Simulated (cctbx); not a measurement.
# Bonding in the diffraction of Si

Si (space group Fd3̄m, No. 227), a = 5.431 Å. Static structure factors of the conventional cell, from a PBE density from GPAW (a 900 eV cutoff and 11 × 11 × 11 k-points), are set against those of free spherical atoms at the same places. The right panel gives the relative changes of the structure factors for X-rays and for electrons, without the weakest reflections.

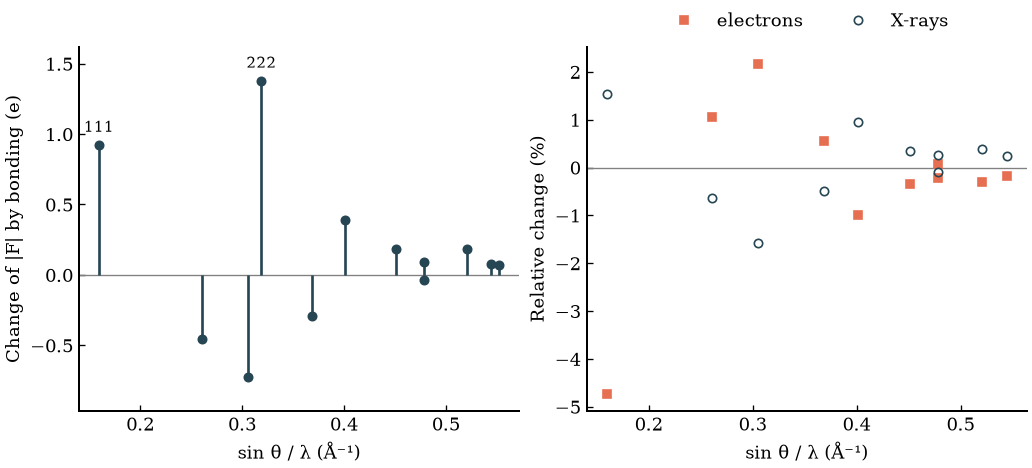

The largest change is on 222, which superposed free atoms leave at 0.00 e and the crystal lifts to 1.38 e. Past 0.37 Å⁻¹ no reflection shown changes by more than 0.39 e. Bonding rearranges the outer electrons, which are spread out and therefore scatter to small angles alone. Electrons feel the nuclei and the electrons together, and at low angles the two nearly cancel, so the same change of density weighs more: for electrons the structure factor of 111 changes by −4.7 %, for X-rays by 1.5 %.

Unless a measurement is named, the values are calculated.

Wall times in the study that this comes from, which may hold more runs than are used here (Si), on shared hosts:

| program | run | level | atoms | k-mesh | cutoff | hardware | wall time |
| --- | --- | --- | --- | --- | --- | --- | --- |
| GPAW | SCF and density | PBE | 2 | 11×11×11 | 900 eV | 4 MPI ranks of Arm Neoverse V1 | 8.1 s |
| cctbx | structure factors | – | – | – | – | 1 thread of Arm Neoverse V1 | 0.3 s |

Each time is that of one step. Some steps read the files of earlier runs, which need not all be listed here.
